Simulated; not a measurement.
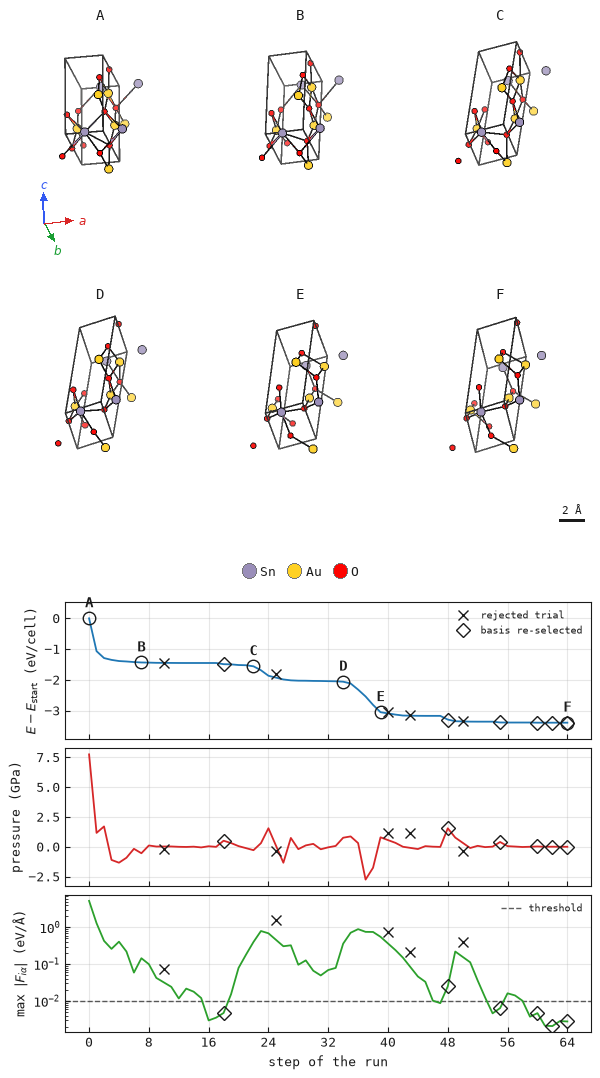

Frames of a relaxation of solid SnAu2O3 (built on the SrCu2O3-65 type type), marked on the history of the run. Style: ball-and-stick. Shown: the cell of the calculation, reduced to other axes, from a free direction. Lengths and directions refer to the drawn axes.

Case: shaken.

All numbers below come from DFT, PBEsol, plane waves, PAW. Set-up: plane-wave cutoff 420 eV; k-point mesh 4 × 4 × 6; occupations fermi dirac; smearing width 0.05 eV; no spin polarisation; cell and atoms relaxed; force threshold 0.01 eV/Å; at most 120 steps.

What happens along the run?

Answer. After 53 accepted moves (64 points after the start) the energy has fallen by 3.393 eV per cell of the calculation. Largest force component: 5.2 eV/Å at the start, 0.0028 eV/Å at the end. The pressure goes from 7.74 to 0.00 GPa. The line search rejected the trial steps at points 10, 25, 40, 43, 50 of the run. The SCF was repeated 6 times at an unchanged geometry on a basis and grid sized afresh for the cell, which shifted the energy by 0.120 eV per cell of the calculation at most. An O atom moves most relative to the cell: 1.61 Å roughly along [−1 1 0]. Largest moves by element: O 1.61 Å, Au 0.91 Å, Sn 0.56 Å. The drawn cell changes as follows: a 3.259 → 3.498 Å (+7.3 %), b 4.498 → 4.940 Å (+9.8 %), c 6.435 → 6.957 Å (+8.1 %), α 110.4° → 124.3°, β 90.4° → 67.4°, γ 90.0° → 105.3°; the volume changes by +3.5 %. Some distances before and after: O–Sn 2.426 → 4.358 Å, Au–Au 4.377 → 2.536 Å, Au–O 2.005 → 3.836 Å, Au–O 2.311 → 4.053 Å. Bonds break, among them: Au–O (2.00 → 3.84 Å), Au–O (2.21 → 3.53 Å), Au–O (2.31 → 4.05 Å), O–Sn (2.43 → 4.36 Å). Bond angles that change, for instance: Sn–O–Au 91.6° → 117.0°, O–Au–O 160.0° → 176.5°, O–Au–O 90.0° → 77.0°. The space group stays P1 (No. 1). The run took 11 min on 2 threads of Arm Neoverse V1 (shared host), peak memory 0.42 GiB. From step 0 to 7: an O atom moves most (0.40 Å), volume +1.4 %, energy −1.435 eV per cell of the calculation. From step 7 to 22: an Au atom moves most (0.23 Å), volume −2.4 %, energy −0.125 eV per cell of the calculation. From step 22 to 34: an O atom moves most (0.58 Å), volume −2.9 %, energy −0.501 eV per cell of the calculation. From step 34 to 39: O atoms move most (0.80 Å), volume +0.3 %, energy −0.992 eV per cell of the calculation. From step 39 to 64: an O atom moves most (0.16 Å), volume +7.3 %, energy −0.341 eV per cell of the calculation.

```csv
step,"E − E(0), meV/atom","largest force component, eV/Å","pressure, GPa","volume, Å³/atom",note
0,0.00,5.2309,7.74,14.738,
1,-177.85,1.2950,1.16,14.851,
2,-215.27,0.4298,1.71,14.801,
3,-225.12,0.2604,-1.10,14.960,
4,-231.35,0.4078,-1.33,14.786,
5,-233.74,0.2205,-0.92,14.813,
6,-236.93,0.0591,-0.17,14.828,
7,-239.11,0.1451,-0.54,14.943,
8,-239.87,0.1000,0.11,14.873,
9,-240.99,0.0424,0.02,14.804,
10,-241.12,0.0742,-0.21,14.726,rejected
13,-241.98,0.0217,-0.01,14.699,
16,-242.00,0.0030,0.05,14.699,
19,-249.35,0.0153,0.31,14.752,
21,-254.04,0.1814,-0.11,14.726,
24,-311.09,0.6894,1.55,14.036,
27,-336.01,0.3256,0.74,14.103,
30,-339.05,0.0665,0.25,14.166,
33,-341.08,0.0792,0.07,14.189,
36,-386.24,0.8941,0.31,14.332,
38,-468.94,0.7492,-1.76,14.469,
41,-521.61,0.2408,0.33,14.303,
44,-528.16,0.0463,-0.19,14.511,
47,-528.48,0.0088,-0.01,14.513,
50,-554.63,0.3975,-0.32,15.173,rejected
53,-559.87,0.0124,-0.03,15.061,
55,-564.27,0.0064,0.40,15.055,"same geometry, new basis"
58,-564.58,0.0101,-0.02,15.230,
61,-565.34,0.0021,0.00,15.249,
64,-565.43,0.0028,0.00,15.257,"same geometry, new basis"
```
